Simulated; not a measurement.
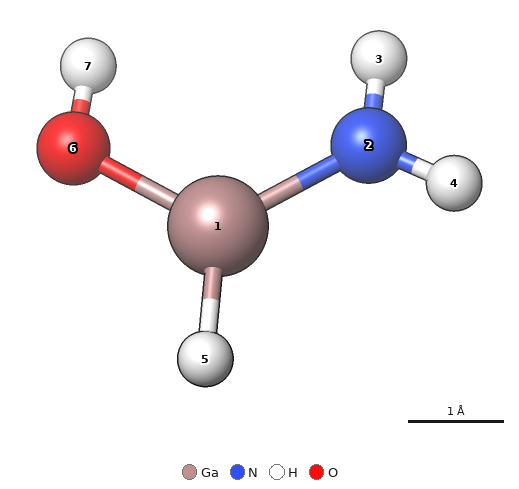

Figure 1. The starting structure (ball-and-stick view, seen at a tilt; atoms are numbered from 1 in the order of the input). Sticks mark near contacts. Bond lengths as drawn: Ga–H 1.56 Å, Ga–N 1.83 Å, Ga–O 1.81 Å, H–N 1.02 Å and H–O 0.97 Å.

# GaNH4O: molecular dynamics (part 1 of 3)

System: GaNH4O.
Method: RKS PBE/def2-SVP.

It belongs to a series of runs on one base structure; here: dynamics from the start. Figures and captions count atoms from 1; the log counts them from 0 in places.

## The input
```yaml
crystal:
  periodic: [false, false, false]
  atoms:
    - { symbol: Ga, position_ang: [0.087742, -0.040037, 0.003875] }
    - { symbol: "N", position_ang: [-0.031228, -0.042649, 1.825482] }
    - { symbol: H, position_ang: [-0.881621, -0.220349, 2.361504] }
    - { symbol: H, position_ang: [0.76777, 0.137686, 2.434911] }
    - { symbol: H, position_ang: [1.402075, 0.235864, -0.787575] }
    - { symbol: O, position_ang: [-1.406336, -0.376922, -0.955772] }
    - { symbol: H, position_ang: [-2.188702, -0.540293, -0.398925] }
basis:
  gaussian: { orbitals: def2-SVP }
hamiltonian:
  xc: pbe
md:
  timestep: 1.0
  n_steps: 250
  ensemble: nve
  temperature: 200.0
  initial_velocities: maxwell_boltzmann
  seed: 198529
  masses: [{ species: H, mass: 2.014 }]
```

Hardware: 2 threads of Arm Neoverse V1, 24 GiB of memory available, shared host.

Launch command:
```bash
dft run input.yaml --threads 2 --pin off --max-ram 3072MiB --backend cpu --events-out ev --progress --plain --runs-dir out
```

## Output
```
Engine: dft, aarch64-unknown-linux-gnu
Functional definition: PBE
  parameter kappa = 0.804
  parameter beta = 0.06672455060314922
  exchange = pbe_x(kappa = kappa, mu = beta*pi^2/3)
  correlation = pbe_c(beta = beta)
902 factors; their error is unknown
mean field evaluation 1: about -55945.0870 eV, gradient 9.0e1 eV
mean field evaluation 2: about -55883.4157 eV, gradient 1.8e2 eV
mean field evaluation 4: about -55959.4275 eV, gradient 1.3e1 eV
mean field evaluation 8: about -55959.7946 eV, gradient 3.4e-2 eV
mean field evaluation 16: about -55959.7549 eV, gradient 4.6e-5 eV
mean field -55959.75486253 eV, -2056.4830603137 hartree, gradient 4.6e-5 eV, S^2 0.000000; 0 other end points of the search recorded, 0 dependent functions left out
the calculation of the forces begins
reference -55959.75489912 eV, -2056.4830616585 hartree; 25, 25 occupied and 55, 55 virtual orbitals, 902 factors
md step     0: t =     0.00 fs  T =   200.0 K  F+E_penalty+E_count = -55959.75486253 eV  E_kin = 0.129260 eV  conserved = -55959.62560253 eV  (25 SCF iters)
these checks for a lower state are left out or cut short: starts, cluster_reference, orbital_swaps, neighbouring_geometries, increment
902 factors; their error is unknown
mean field -55959.73690242 eV, -2056.4824002920 hartree, gradient 1.4e-5 eV, S^2 0.000000; 0 other end points of the search recorded, 0 dependent functions left out
the calculation of the forces begins
reference -55959.73693924 eV, -2056.4824016452 hartree; 25, 25 occupied and 55, 55 virtual orbitals, 902 factors
md step     1: t =     1.00 fs  T =   174.4 K  F+E_penalty+E_count = -55959.73690242 eV  E_kin = 0.112707 eV  conserved = -55959.62419575 eV  (28 SCF iters)
[... from here on the SCF iterations and repeated set-up lines of each step are left out, up to the last step ...]
md step     2: t =     2.00 fs  T =   120.8 K  F+E_penalty+E_count = -55959.70035681 eV  E_kin = 0.078074 eV  conserved = -55959.62228302 eV  (28 SCF iters)
md step     3: t =     3.00 fs  T =    81.7 K  F+E_penalty+E_count = -55959.67399343 eV  E_kin = 0.052798 eV  conserved = -55959.62119500 eV  (28 SCF iters)
md step     4: t =     4.00 fs  T =    82.6 K  F+E_penalty+E_count = -55959.67480958 eV  E_kin = 0.053396 eV  conserved = -55959.62141317 eV  (28 SCF iters)
md step     5: t =     5.00 fs  T =   118.5 K  F+E_penalty+E_count = -55959.69939137 eV  E_kin = 0.076555 eV  conserved = -55959.62283597 eV  (28 SCF iters)
md step     6: t =     6.00 fs  T =   156.4 K  F+E_penalty+E_count = -55959.72576749 eV  E_kin = 0.101057 eV  conserved = -55959.62471076 eV  (28 SCF iters)
md step     7: t =     7.00 fs  T =   156.3 K  F+E_penalty+E_count = -55959.72645448 eV  E_kin = 0.101012 eV  conserved = -55959.62544227 eV  (28 SCF iters)
md step     8: t =     8.00 fs  T =   107.7 K  F+E_penalty+E_count = -55959.69322620 eV  E_kin = 0.069613 eV  conserved = -55959.62361273 eV  (28 SCF iters)
md step     9: t =     9.00 fs  T =    53.4 K  F+E_penalty+E_count = -55959.65528580 eV  E_kin = 0.034500 eV  conserved = -55959.62078593 eV  (28 SCF iters)
md step    10: t =    10.00 fs  T =    50.6 K  F+E_penalty+E_count = -55959.65354173 eV  E_kin = 0.032682 eV  conserved = -55959.62085941 eV  (28 SCF iters)
md step    11: t =    11.00 fs  T =    98.0 K  F+E_penalty+E_count = -55959.68703590 eV  E_kin = 0.063368 eV  conserved = -55959.62366804 eV  (29 SCF iters)
md step    12: t =    12.00 fs  T =   138.6 K  F+E_penalty+E_count = -55959.71494697 eV  E_kin = 0.089576 eV  conserved = -55959.62537127 eV  (28 SCF iters)
md step    13: t =    13.00 fs  T =   131.5 K  F+E_penalty+E_count = -55959.70964221 eV  E_kin = 0.084998 eV  conserved = -55959.62464430 eV  (28 SCF iters)
md step    14: t =    14.00 fs  T =    87.3 K  F+E_penalty+E_count = -55959.67929189 eV  E_kin = 0.056437 eV  conserved = -55959.62285457 eV  (28 SCF iters)
md step    15: t =    15.00 fs  T =    44.4 K  F+E_penalty+E_count = -55959.65015246 eV  E_kin = 0.028692 eV  conserved = -55959.62146088 eV  (28 SCF iters)
md step    16: t =    16.00 fs  T =    34.9 K  F+E_penalty+E_count = -55959.64373049 eV  E_kin = 0.022546 eV  conserved = -55959.62118412 eV  (28 SCF iters)
md step    17: t =    17.00 fs  T =    65.2 K  F+E_penalty+E_count = -55959.66432004 eV  E_kin = 0.042146 eV  conserved = -55959.62217429 eV  (26 SCF iters)
md step    18: t =    18.00 fs  T =   112.2 K  F+E_penalty+E_count = -55959.69650079 eV  E_kin = 0.072501 eV  conserved = -55959.62399971 eV  (28 SCF iters)
md step    19: t =    19.00 fs  T =   135.7 K  F+E_penalty+E_count = -55959.71302028 eV  E_kin = 0.087676 eV  conserved = -55959.62534465 eV  (28 SCF iters)
md step    20: t =    20.00 fs  T =   110.7 K  F+E_penalty+E_count = -55959.69601302 eV  E_kin = 0.071569 eV  conserved = -55959.62444360 eV  (28 SCF iters)
md step    21: t =    21.00 fs  T =    61.8 K  F+E_penalty+E_count = -55959.66156120 eV  E_kin = 0.039938 eV  conserved = -55959.62162296 eV  (28 SCF iters)
md step    22: t =    22.00 fs  T =    47.3 K  F+E_penalty+E_count = -55959.65113045 eV  E_kin = 0.030557 eV  conserved = -55959.62057322 eV  (28 SCF iters)
md step    23: t =    23.00 fs  T =    87.9 K  F+E_penalty+E_count = -55959.67964102 eV  E_kin = 0.056815 eV  conserved = -55959.62282591 eV  (28 SCF iters)
md step    24: t =    24.00 fs  T =   139.1 K  F+E_penalty+E_count = -55959.71496492 eV  E_kin = 0.089919 eV  conserved = -55959.62504596 eV  (28 SCF iters)
md step    25: t =    25.00 fs  T =   151.5 K  F+E_penalty+E_count = -55959.72284135 eV  E_kin = 0.097886 eV  conserved = -55959.62495494 eV  (28 SCF iters)
md step    26: t =    26.00 fs  T =   121.4 K  F+E_penalty+E_count = -55959.70185430 eV  E_kin = 0.078447 eV  conserved = -55959.62340682 eV  (28 SCF iters)
md step    27: t =    27.00 fs  T =    80.9 K  F+E_penalty+E_count = -55959.67416580 eV  E_kin = 0.052269 eV  conserved = -55959.62189722 eV  (28 SCF iters)
md step    28: t =    28.00 fs  T =    64.4 K  F+E_penalty+E_count = -55959.66290893 eV  E_kin = 0.041615 eV  conserved = -55959.62129442 eV  (28 SCF iters)
md step    29: t =    29.00 fs  T =    85.9 K  F+E_penalty+E_count = -55959.67745118 eV  E_kin = 0.055535 eV  conserved = -55959.62191636 eV  (28 SCF iters)
md step    30: t =    30.00 fs  T =   130.6 K  F+E_penalty+E_count = -55959.70796830 eV  E_kin = 0.084394 eV  conserved = -55959.62357457 eV  (28 SCF iters)
md step    31: t =    31.00 fs  T =   161.2 K  F+E_penalty+E_count = -55959.72937365 eV  E_kin = 0.104160 eV  conserved = -55959.62521367 eV  (28 SCF iters)
md step    32: t =    32.00 fs  T =   145.4 K  F+E_penalty+E_count = -55959.71895741 eV  E_kin = 0.093995 eV  conserved = -55959.62496272 eV  (28 SCF iters)
md step    33: t =    33.00 fs  T =    94.5 K  F+E_penalty+E_count = -55959.68344047 eV  E_kin = 0.061086 eV  conserved = -55959.62235486 eV  (28 SCF iters)
md step    34: t =    34.00 fs  T =    63.5 K  F+E_penalty+E_count = -55959.66172576 eV  E_kin = 0.041039 eV  conserved = -55959.62068722 eV  (28 SCF iters)
md step    35: t =    35.00 fs  T =    85.2 K  F+E_penalty+E_count = -55959.67750355 eV  E_kin = 0.055054 eV  conserved = -55959.62244965 eV  (28 SCF iters)
md step    36: t =    36.00 fs  T =   125.8 K  F+E_penalty+E_count = -55959.70604549 eV  E_kin = 0.081275 eV  conserved = -55959.62477088 eV  (26 SCF iters)
md step    37: t =    37.00 fs  T =   135.0 K  F+E_penalty+E_count = -55959.71212511 eV  E_kin = 0.087228 eV  conserved = -55959.62489681 eV  (28 SCF iters)
md step    38: t =    38.00 fs  T =   104.2 K  F+E_penalty+E_count = -55959.69083239 eV  E_kin = 0.067365 eV  conserved = -55959.62346704 eV  (29 SCF iters)
md step    39: t =    39.00 fs  T =    62.0 K  F+E_penalty+E_count = -55959.66208299 eV  E_kin = 0.040077 eV  conserved = -55959.62200591 eV  (29 SCF iters)
md step    40: t =    40.00 fs  T =    41.3 K  F+E_penalty+E_count = -55959.64807297 eV  E_kin = 0.026703 eV  conserved = -55959.62137024 eV  (29 SCF iters)
md step    41: t =    41.00 fs  T =    56.9 K  F+E_penalty+E_count = -55959.65865868 eV  E_kin = 0.036796 eV  conserved = -55959.62186265 eV  (29 SCF iters)
md step    42: t =    42.00 fs  T =    97.0 K  F+E_penalty+E_count = -55959.68601572 eV  E_kin = 0.062661 eV  conserved = -55959.62335478 eV  (29 SCF iters)
md step    43: t =    43.00 fs  T =   127.8 K  F+E_penalty+E_count = -55959.70754536 eV  E_kin = 0.082619 eV  conserved = -55959.62492596 eV  (29 SCF iters)
md step    44: t =    44.00 fs  T =   118.6 K  F+E_penalty+E_count = -55959.70146892 eV  E_kin = 0.076666 eV  conserved = -55959.62480314 eV  (28 SCF iters)
md step    45: t =    45.00 fs  T =    77.6 K  F+E_penalty+E_count = -55959.67258358 eV  E_kin = 0.050180 eV  conserved = -55959.62240374 eV  (29 SCF iters)
md step    46: t =    46.00 fs  T =    55.6 K  F+E_penalty+E_count = -55959.65675887 eV  E_kin = 0.035951 eV  conserved = -55959.62080826 eV  (29 SCF iters)
md step    47: t =    47.00 fs  T =    83.4 K  F+E_penalty+E_count = -55959.67645615 eV  E_kin = 0.053905 eV  conserved = -55959.62255100 eV  (28 SCF iters)
md step    48: t =    48.00 fs  T =   127.4 K  F+E_penalty+E_count = -55959.70719520 eV  E_kin = 0.082350 eV  conserved = -55959.62484562 eV  (27 SCF iters)
md step    49: t =    49.00 fs  T =   138.4 K  F+E_penalty+E_count = -55959.71434201 eV  E_kin = 0.089440 eV  conserved = -55959.62490202 eV  (28 SCF iters)
md step    50: t =    50.00 fs  T =   109.3 K  F+E_penalty+E_count = -55959.69408492 eV  E_kin = 0.070660 eV  conserved = -55959.62342471 eV  (28 SCF iters)
md step    51: t =    51.00 fs  T =    69.7 K  F+E_penalty+E_count = -55959.66704418 eV  E_kin = 0.045033 eV  conserved = -55959.62201119 eV  (28 SCF iters)
md step    52: t =    52.00 fs  T =    51.5 K  F+E_penalty+E_count = -55959.65476400 eV  E_kin = 0.033305 eV  conserved = -55959.62145879 eV  (28 SCF iters)
md step    53: t =    53.00 fs  T =    68.1 K  F+E_penalty+E_count = -55959.66595357 eV  E_kin = 0.044017 eV  conserved = -55959.62193687 eV  (28 SCF iters)
md step    54: t =    54.00 fs  T =   107.9 K  F+E_penalty+E_count = -55959.69302846 eV  E_kin = 0.069757 eV  conserved = -55959.62327167 eV  (28 SCF iters)
md step    55: t =    55.00 fs  T =   140.4 K  F+E_penalty+E_count = -55959.71547847 eV  E_kin = 0.090755 eV  conserved = -55959.62472373 eV  (26 SCF iters)
md step    56: t =    56.00 fs  T =   135.9 K  F+E_penalty+E_count = -55959.71264781 eV  E_kin = 0.087845 eV  conserved = -55959.62480325 eV  (28 SCF iters)
md step    57: t =    57.00 fs  T =    97.7 K  F+E_penalty+E_count = -55959.68589021 eV  E_kin = 0.063170 eV  conserved = -55959.62272066 eV  (28 SCF iters)
md step    58: t =    58.00 fs  T =    71.0 K  F+E_penalty+E_count = -55959.66673574 eV  E_kin = 0.045862 eV  conserved = -55959.62087335 eV  (28 SCF iters)
md step    59: t =    59.00 fs  T =    91.4 K  F+E_penalty+E_count = -55959.68121089 eV  E_kin = 0.059065 eV  conserved = -55959.62214561 eV  (28 SCF iters)
md step    60: t =    60.00 fs  T =   134.4 K  F+E_penalty+E_count = -55959.71143758 eV  E_kin = 0.086836 eV  conserved = -55959.62460170 eV  (28 SCF iters)
md step    61: t =    61.00 fs  T =   148.7 K  F+E_penalty+E_count = -55959.72119551 eV  E_kin = 0.096116 eV  conserved = -55959.62507953 eV  (28 SCF iters)
md step    62: t =    62.00 fs  T =   119.3 K  F+E_penalty+E_count = -55959.70084455 eV  E_kin = 0.077128 eV  conserved = -55959.62371645 eV  (28 SCF iters)
md step    63: t =    63.00 fs  T =    72.4 K  F+E_penalty+E_count = -55959.66896786 eV  E_kin = 0.046810 eV  conserved = -55959.62215779 eV  (28 SCF iters)
md step    64: t =    64.00 fs  T =    42.7 K  F+E_penalty+E_count = -55959.64901156 eV  E_kin = 0.027586 eV  conserved = -55959.62142566 eV  (28 SCF iters)
md step    65: t =    65.00 fs  T =    47.5 K  F+E_penalty+E_count = -55959.65248074 eV  E_kin = 0.030726 eV  conserved = -55959.62175520 eV  (28 SCF iters)
md step    66: t =    66.00 fs  T =    79.4 K  F+E_penalty+E_count = -55959.67424822 eV  E_kin = 0.051288 eV  conserved = -55959.62295987 eV  (28 SCF iters)
md step    67: t =    67.00 fs  T =   110.2 K  F+E_penalty+E_count = -55959.69569155 eV  E_kin = 0.071248 eV  conserved = -55959.62444333 eV  (28 SCF iters)
md step    68: t =    68.00 fs  T =   108.8 K  F+E_penalty+E_count = -55959.69525091 eV  E_kin = 0.070305 eV  conserved = -55959.62494615 eV  (28 SCF iters)
md step    69: t =    69.00 fs  T =    69.3 K  F+E_penalty+E_count = -55959.66809541 eV  E_kin = 0.044800 eV  conserved = -55959.62329551 eV  (28 SCF iters)
md step    70: t =    70.00 fs  T =    30.7 K  F+E_penalty+E_count = -55959.64074689 eV  E_kin = 0.019836 eV  conserved = -55959.62091047 eV  (28 SCF iters)
md step    71: t =    71.00 fs  T =    40.8 K  F+E_penalty+E_count = -55959.64759299 eV  E_kin = 0.026348 eV  conserved = -55959.62124450 eV  (28 SCF iters)
md step    72: t =    72.00 fs  T =    92.6 K  F+E_penalty+E_count = -55959.68374438 eV  E_kin = 0.059823 eV  conserved = -55959.62392125 eV  (27 SCF iters)
md step    73: t =    73.00 fs  T =   131.5 K  F+E_penalty+E_count = -55959.71026753 eV  E_kin = 0.084959 eV  conserved = -55959.62530902 eV  (27 SCF iters)
md step    74: t =    74.00 fs  T =   123.8 K  F+E_penalty+E_count = -55959.70438635 eV  E_kin = 0.080009 eV  conserved = -55959.62437732 eV  (26 SCF iters)
md step    75: t =    75.00 fs  T =    85.1 K  F+E_penalty+E_count = -55959.67760661 eV  E_kin = 0.054987 eV  conserved = -55959.62261995 eV  (28 SCF iters)
md step    76: t =    76.00 fs  T =    53.2 K  F+E_penalty+E_count = -55959.65585241 eV  E_kin = 0.034402 eV  conserved = -55959.62145017 eV  (28 SCF iters)
md step    77: t =    77.00 fs  T =    55.4 K  F+E_penalty+E_count = -55959.65725034 eV  E_kin = 0.035817 eV  conserved = -55959.62143382 eV  (28 SCF iters)
md step    78: t =    78.00 fs  T =    92.2 K  F+E_penalty+E_count = -55959.68213112 eV  E_kin = 0.059612 eV  conserved = -55959.62251872 eV  (28 SCF iters)
md step    79: t =    79.00 fs  T =   138.4 K  F+E_penalty+E_count = -55959.71361398 eV  E_kin = 0.089442 eV  conserved = -55959.62417228 eV  (27 SCF iters)
md step    80: t =    80.00 fs  T =   157.3 K  F+E_penalty+E_count = -55959.72689382 eV  E_kin = 0.101674 eV  conserved = -55959.62521982 eV  (27 SCF iters)
md step    81: t =    81.00 fs  T =   130.2 K  F+E_penalty+E_count = -55959.70829641 eV  E_kin = 0.084124 eV  conserved = -55959.62417275 eV  (28 SCF iters)
md step    82: t =    82.00 fs  T =    84.1 K  F+E_penalty+E_count = -55959.67581962 eV  E_kin = 0.054351 eV  conserved = -55959.62146906 eV  (28 SCF iters)
md step    83: t =    83.00 fs  T =    74.8 K  F+E_penalty+E_count = -55959.66897977 eV  E_kin = 0.048316 eV  conserved = -55959.62066416 eV  (28 SCF iters)
md step    84: t =    84.00 fs  T =   117.3 K  F+E_penalty+E_count = -55959.69892816 eV  E_kin = 0.075838 eV  conserved = -55959.62308986 eV  (28 SCF iters)
md step    85: t =    85.00 fs  T =   163.8 K  F+E_penalty+E_count = -55959.73110400 eV  E_kin = 0.105842 eV  conserved = -55959.62526214 eV  (29 SCF iters)
md step    86: t =    86.00 fs  T =   166.0 K  F+E_penalty+E_count = -55959.73225097 eV  E_kin = 0.107311 eV  conserved = -55959.62494024 eV  (27 SCF iters)
md step    87: t =    87.00 fs  T =   126.2 K  F+E_penalty+E_count = -55959.70472314 eV  E_kin = 0.081563 eV  conserved = -55959.62315987 eV  (27 SCF iters)
md step    88: t =    88.00 fs  T =    81.8 K  F+E_penalty+E_count = -55959.67444881 eV  E_kin = 0.052872 eV  conserved = -55959.62157710 eV  (28 SCF iters)
md step    89: t =    89.00 fs  T =    69.0 K  F+E_penalty+E_count = -55959.66574825 eV  E_kin = 0.044605 eV  conserved = -55959.62114304 eV  (28 SCF iters)
md step    90: t =    90.00 fs  T =    97.9 K  F+E_penalty+E_count = -55959.68537038 eV  E_kin = 0.063268 eV  conserved = -55959.62210219 eV  (28 SCF iters)
md step    91: t =    91.00 fs  T =   146.0 K  F+E_penalty+E_count = -55959.71837879 eV  E_kin = 0.094382 eV  conserved = -55959.62399638 eV  (28 SCF iters)
md step    92: t =    92.00 fs  T =   171.3 K  F+E_penalty+E_count = -55959.73619286 eV  E_kin = 0.110680 eV  conserved = -55959.62551309 eV  (28 SCF iters)
md step    93: t =    93.00 fs  T =   144.1 K  F+E_penalty+E_count = -55959.71797629 eV  E_kin = 0.093146 eV  conserved = -55959.62483033 eV  (26 SCF iters)
md step    94: t =    94.00 fs  T =    84.9 K  F+E_penalty+E_count = -55959.67678312 eV  E_kin = 0.054886 eV  conserved = -55959.62189696 eV  (28 SCF iters)
md step    95: t =    95.00 fs  T =    55.3 K  F+E_penalty+E_count = -55959.65614410 eV  E_kin = 0.035764 eV  conserved = -55959.62037986 eV  (28 SCF iters)
md step    96: t =    96.00 fs  T =    85.2 K  F+E_penalty+E_count = -55959.67756718 eV  E_kin = 0.055033 eV  conserved = -55959.62253459 eV  (28 SCF iters)
md step    97: t =    97.00 fs  T =   132.3 K  F+E_penalty+E_count = -55959.71052481 eV  E_kin = 0.085482 eV  conserved = -55959.62504306 eV  (27 SCF iters)
md step    98: t =    98.00 fs  T =   141.8 K  F+E_penalty+E_count = -55959.71672858 eV  E_kin = 0.091634 eV  conserved = -55959.62509419 eV  (27 SCF iters)
md step    99: t =    99.00 fs  T =   106.5 K  F+E_penalty+E_count = -55959.69229897 eV  E_kin = 0.068837 eV  conserved = -55959.62346160 eV  (27 SCF iters)
md step   100: t =   100.00 fs  T =    59.7 K  F+E_penalty+E_count = -55959.66039536 eV  E_kin = 0.038607 eV  conserved = -55959.62178792 eV  (29 SCF iters)
md step   101: t =   101.00 fs  T =    39.5 K  F+E_penalty+E_count = -55959.64659296 eV  E_kin = 0.025521 eV  conserved = -55959.62107204 eV  (28 SCF iters)
md step   102: t =   102.00 fs  T =    62.2 K  F+E_penalty+E_count = -55959.66193721 eV  E_kin = 0.040196 eV  conserved = -55959.62174146 eV  (28 SCF iters)
md step   103: t =   103.00 fs  T =   111.9 K  F+E_penalty+E_count = -55959.69586813 eV  E_kin = 0.072289 eV  conserved = -55959.62357888 eV  (27 SCF iters)
md step   104: t =   104.00 fs  T =   147.4 K  F+E_penalty+E_count = -55959.72063157 eV  E_kin = 0.095286 eV  conserved = -55959.62534558 eV  (28 SCF iters)
```

The PBE/def2-SVP dynamics run behind this (7 atoms in its input) took 4.1 min on 2 threads of Arm Neoverse V1. The machine was shared with other jobs. The program was a development build.
